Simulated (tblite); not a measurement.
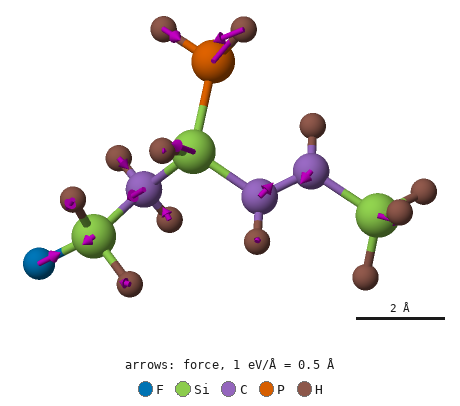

Starting geometry of C3H12FPSi3 with the computed forces as purple arrows. A ball-and-stick model, seen face on.

Level of theory: tblite, GFN2-xTB geometry optimisation, gas phase. 

### Is this structure relaxed? If not, where do the atoms go?

It isn't relaxed: the largest force vector, on the P atom, is 2.38 eV/Å. The final displacements have little in common with the starting forces (cosine between the two patterns 0.17). The largest move after the best rigid fit is that of an H atom, 1.47 Å. By element the largest moves are H 1.47 Å, F 0.75 Å, Si 0.62 Å, P 0.47 Å, C 0.46 Å. Among the contacts that change: P–Si 2.173 → 2.250 Å, H–P 1.458 → 1.384 Å, C–Si 1.851 → 1.906 Å, F–Si 1.661 → 1.614 Å. Bond angles that change, for instance: H–P–H 112.2° → 92.4°, Si–P–H 114.0° → 95.0°, C–C–Si 117.5° → 125.9°. Among other motions, groups turn about C–Si by about 50°, C–Si by about 35°. Over 196 geometry steps the energy falls by 30.7 kcal/mol.

The GFN2-xTB geometry optimisation behind this (20 atoms in its input) took 3.9 s on one thread of Arm Neoverse N1, with a peak memory of 0.18 GiB. The host was shared with other jobs, which can slow a run.
